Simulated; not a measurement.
# Ni in Cu(111), 2x2: scattering by a point defect, part 3 of 3

How strong a scatterer is Ni in Cu(111), 2x2, and does relaxation matter?

unnamed code; plane-wave DFT, PBE, PAW files, collinear spin; ballistic transport by layer matching (Landauer), zero bias; PAW set soft_1 (the session's first sound run).

So far, resistivity per at.% scaled from this dense plane, with the factor 3/4 for isotropic scattering (µΩ cm): step 3 (resistance at ideal sites) 0.823.

## 5. Transmission after relaxation, relaxed yes

The transmission is solved again on the relaxed atoms.

This step: plane-wave DFT, PBE, PAW files, collinear spin; ballistic transport by layer matching (Landauer), zero bias; PAW set soft_1.

The input, input.yaml:

```yaml
crystal:
  lattice:
    - [5.1123254594, 0.0, 0.0]
    - [-2.5561627297, 4.4274037203, 0.0]
    - [-1.2780813649, 0.73790062, 22.9580794202]
  atoms:
    - { symbol: Cu, position: [0.0075757576, 0.9924242424, 0.0454545455] }
    - { symbol: Cu, position: [0.0075757576, 0.4924242424, 0.0454545455] }
    - { symbol: Cu, position: [0.5075757576, 0.9924242424, 0.0454545455] }
    - { symbol: Cu, position: [0.5075757576, 0.4924242424, 0.0454545455] }
    - { symbol: Cu, position: [0.1893939394, 0.3106060606, 0.1363636364] }
    - { symbol: Cu, position: [0.1893939394, 0.8106060606, 0.1363636364] }
    - { symbol: Cu, position: [0.6893939394, 0.3106060606, 0.1363636364] }
    - { symbol: Cu, position: [0.6893939394, 0.8106060606, 0.1363636364] }
    - { symbol: Cu, position: [0.3712121212, 0.1287878788, 0.2272727273] }
    - { symbol: Cu, position: [0.3712121212, 0.6287878788, 0.2272727273] }
    - { symbol: Cu, position: [0.8712121212, 0.1287878788, 0.2272727273] }
    - { symbol: Cu, position: [0.8712121212, 0.6287878788, 0.2272727273] }
    - { symbol: Cu, position: [0.0529901726, 0.9468979248, 0.3182762005] }
    - { symbol: Cu, position: [0.0530735667, 0.4469264333, 0.3185918351] }
    - { symbol: Cu, position: [0.5530056899, 0.9469943101, 0.3182555005] }
    - { symbol: Cu, position: [0.5531020752, 0.4470098274, 0.3182762005] }
    - { symbol: Cu, position: [0.2356151144, 0.2643848856, 0.4096479427] }
    - { symbol: Cu, position: [0.2355588333, 0.7664199826, 0.4096562329] }
    - { symbol: Cu, position: [0.7335800174, 0.2644411667, 0.4096562329] }
    - { symbol: Cu, position: [0.7347649327, 0.7652350673, 0.4090443588] }
    - { symbol: Ni, position: [0.4166666667, 0.0833333333, 0.5], spin: 1.0 }
    - { symbol: Cu, position: [0.4166666667, 0.5833333333, 0.5] }
    - { symbol: Cu, position: [0.9166666667, 0.0833333333, 0.5] }
    - { symbol: Cu, position: [0.9166666667, 0.5833333333, 0.5] }
    - { symbol: Cu, position: [0.0997533159, 0.9022255, 0.5903437671] }
    - { symbol: Cu, position: [0.0985684006, 0.4014315994, 0.5909556412] }
    - { symbol: Cu, position: [0.5977182189, 0.9022817811, 0.5903520573] }
    - { symbol: Cu, position: [0.5977745, 0.4002466841, 0.5903437671] }
    - { symbol: Cu, position: [0.2803276435, 0.2196723565, 0.6817444995] }
    - { symbol: Cu, position: [0.2802312581, 0.7196568393, 0.6817237995] }
    - { symbol: Cu, position: [0.7803431607, 0.2197687419, 0.6817237995] }
    - { symbol: Cu, position: [0.7802597666, 0.7197402334, 0.6814081649] }
    - { symbol: Cu, position: [0.4621212121, 0.0378787879, 0.7727272727] }
    - { symbol: Cu, position: [0.4621212121, 0.5378787879, 0.7727272727] }
    - { symbol: Cu, position: [0.9621212121, 0.0378787879, 0.7727272727] }
    - { symbol: Cu, position: [0.9621212121, 0.5378787879, 0.7727272727] }
    - { symbol: Cu, position: [0.1439393939, 0.8560606061, 0.8636363636] }
    - { symbol: Cu, position: [0.1439393939, 0.3560606061, 0.8636363636] }
    - { symbol: Cu, position: [0.6439393939, 0.8560606061, 0.8636363636] }
    - { symbol: Cu, position: [0.6439393939, 0.3560606061, 0.8636363636] }
    - { symbol: Cu, position: [0.3257575758, 0.1742424242, 0.9545454545] }
    - { symbol: Cu, position: [0.3257575758, 0.6742424242, 0.9545454545] }
    - { symbol: Cu, position: [0.8257575758, 0.1742424242, 0.9545454545] }
    - { symbol: Cu, position: [0.8257575758, 0.6742424242, 0.9545454545] }
magnetization:
  spin_polarized: true
kpoints:
  mp_grid: { grid: [5, 5, 1] }
hamiltonian:
  xc: pbe
  pseudopotentials: { kind: paw, paw: { folder: soft_1 } }
scf:
  occupations: { method: fermi_dirac, width: 0.1 }
output:
  transmission:
    leads: [[0, 4]]
    kmesh: [10, 10]
    e_range: [-0.05, 0.05]
    de: 0.05
  write_potential: true
  write_density: true
  volumetric_format: npy
```

Launch:

```bash
> dft run input.yaml --threads 4 --pin off --max-ram 15360MiB --backend cpu --events-out ev --progress --plain --runs-dir out
```

Numbers of over 12 decimals in the logs are rounded to 6 here.

Output:

```text
[...]
Crystal: 44 atoms, lattice volume = 519.641 Å³
Basis set: ecut = 420 eV, 10219 PW (Γ)
Bands: 502, of which v1, the nominal top of the filled ones, is band 418 counted from 1 (417 counted from 0)
Symmetry: 4 space group operations
[...]
k-points: 9 of 25
[...]
Starting moments: Σ|m| = 1 μB on 1 of 44 sites
[...]
SCF iter   1: F=—  HF=-290761.267330 eV  |F-HF|=—  |Δ(HF+E_count)|=         —  Δρ=1.40e-1 (↑1.36e-1 ↓1.40e-1)  dr2=2.49e2  dr2_m=1.64e0  M=0.097 μB ∫|m|=0.142 μB  β_m=0.30  ethr=3.10e-3  ⟨swp⟩=4.6  Hψ=27202  notcnv=0  defer=18
[...]
SCF iter  23: F=-290722.603046 eV  HF=-290722.603046 eV  |F-HF|=3.03e-8  |Δ(HF+E_count)|=   4.71e-9  Δρ=9.61e-7 (↑9.22e-7 ↓9.61e-7)  dr2=3.15e-8  dr2_m=3.16e-12  M=0.000 μB ∫|m|=0.000 μB  ethr=1.52e-12  ⟨swp⟩=6.9  Hψ=41173  notcnv=0
SCF 1 converged in 23 iterations: F = -290722.603046 eV  dr2 = 3.15e-8
[...]
transmission: 219 of 2170 steps passed
transmission: 438 of 2170 steps passed
[...]
transmission: 2170 of 2170 steps passed
SCF converged after 23 iterations
Magnetization: 0.0000 μB (417.5000 up, 417.5000 down)
Absolute magnetization: 0.0000 μB (∫|ρ↑−ρ↓|, with the PAW one-centre terms)
[...]
Per-site moments (μB) at R_I (Å): [(2.2464180936318764e-9, 1.054417), (2.937096640687393e-10, 1.054417), (1.5178310542928786e-9, 1.054417), (2.2464181799230403e-9, 1.054417), (1.1216154131758906e-9, 1.054417), (1.9223382142929775e-9, 1.054417), (1.9223380736127383e-9, 1.054417), (1.1229440824437122e-9, 1.054417), (-2.2004858362085074e-9, 1.054417), (2.8214980054673326e-9, 1.054417), (2.821497232887461e-9, 1.054417),  [...]
Free energy (F): -290722.603046 eV
[...]
Internal energy: -290722.027218 eV  (E = F + TS)
E sigma→0 (E₀):  -290722.315132 eV
Entropy (-TS):   -0.575829 eV (-13.087 meV/atom)
Fermi energy:    16.295402 eV
[...]
--- Band table (eV; the first three rows and the last of 18) ---
  k-point 0 ↑: bands = [... 414 lower, 16.1873, 16.5784, 16.6189, 16.9213, 16.9383, 16.9594, 16.9826, 17.1875, ... 80 higher]
  k-point 1 ↑: bands = [... 414 lower, 16.0850, 16.1046, 16.1768, 16.2585, 16.3584, 16.3720, 16.4021, 16.5352, ... 80 higher]
  k-point 2 ↑: bands = [... 414 lower, 16.0915, 16.1150, 16.1923, 16.2749, 16.3597, 16.5161, 16.7121, 16.8125, ... 80 higher]
  k-point 8 ↓: bands = [... 414 lower, 16.1194, 16.1942, 16.1955, 16.2442, 16.3144, 16.4506, 16.4842, 16.5940, ... 80 higher]
--- Transmission ---
  basis      : 199 plane waves across, 35 finite elements along
  points     : 31, standing for a mesh of 10 x 10
[...]
channels       : 3.210000e0 up, 3.210000e0 down
[...]
junction   : crystal 0 to crystal 0, 0.70 to 21.57 Å
    transmission   : 2.987579e0 up, 2.987578e0 down
[...]
```

It took 13 min on 4 threads of Arm Neoverse V1, shared host; peak memory 6.4 GiB.

Numbers from this step:

```yaml
free_energy: -290722.6030 eV
energy_at_zero_smearing: -290722.3151 eV
transmission_spin_up: 2.988
transmission_spin_down: 2.988
open_channels_spin_up: 3.21
open_channels_spin_down: 3.21
step_of_the_lead_s_potential: 2.5 meV
```

Per spin. The transmission, zone mean, T up = T down by energy, zero at the Fermi level:

| energy (eV) | transmission, zone mean, T up = T down |
| --- | --- |
| -0.0500 | 2.95 |
| 0.0000 | 2.99 |
| 0.0500 | 3.00 |

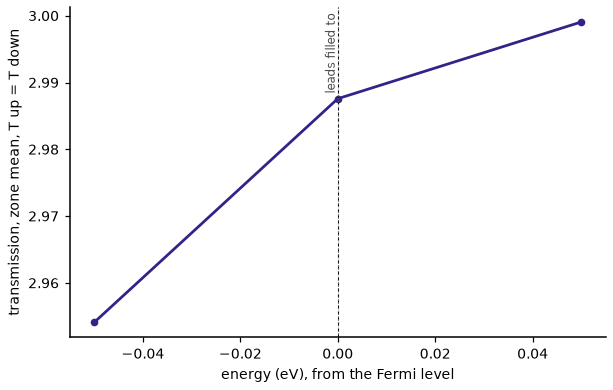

Transmission, zone mean, T up = T down against energy.

Nearest the Fermi level spin up passes 2.99 of 3.21 channels of the lower lead and spin down 2.99 of 3.21.

## 6. Resistance after relaxation

This step: plane-wave DFT, PBE, PAW files, collinear spin; ballistic transport by layer matching (Landauer), zero bias; area resistance of the defect plane and resistivity an atomic per cent; PAW set soft_1.

Numbers from this step:

```
area resistance                                                                                 : 0.07016 fΩ m²
T over the leads' mean channel count                                                            : 0.9284
resistivity per at.% scaled from this dense plane, with the factor 3/4 for isotropic scattering : 1.008 µΩ cm
```

Averaged over the energies near the Fermi level, 92.8 % of the channels pass, which makes 0.0702 fΩ m², against 0.0572 on ideal sites.

## 7. Results

```
share of channels that pass, rigid                                : 0.942
area resistance, rigid                                            : 0.0572 fΩ m²
resistivity per at.% from the area resistance, times 3/4, rigid   : 0.823 µΩ cm
share of channels that pass, relaxed                              : 0.928
area resistance, relaxed                                          : 0.0702 fΩ m²
resistivity per at.% from the area resistance, times 3/4, relaxed : 1.01 µΩ cm
```

What this shows: The plane of defects adds 0.070 fΩ m². Scaled to one atomic per cent that is 1.3 µΩ cm as it stands and 1.0 with the factor 3/4 for isotropic scattering on a spherical Fermi surface. These are rough estimates of the dilute value, not bounds. One Ni in each 2x2 cell reflects 7.2 % of the lead's channels. The relaxed cell differs by 23 % in resistance; between the two runs the lead's own channel count goes from 6.29 to 6.42, so sampling may have a part in it. The run was started with a moment but lost it, so both spins scatter alike. The defects form a dense periodic sheet that scatters coherently, unlike a dilute random alloy. T and N are means over the solved energies nearest the Fermi level. One magnetic start was tried, and the two spins conduct in parallel without mixing.

[Logs are printed without paths, hosts, clocks, repeated set-up lines and the standing remarks that a program may print on its own settings, such as how far it seeks lower states.]

[Hosts, paths, dates, database ids (printed as entryN), source tags and the programs' standing remarks are cut or masked in the printed files.]
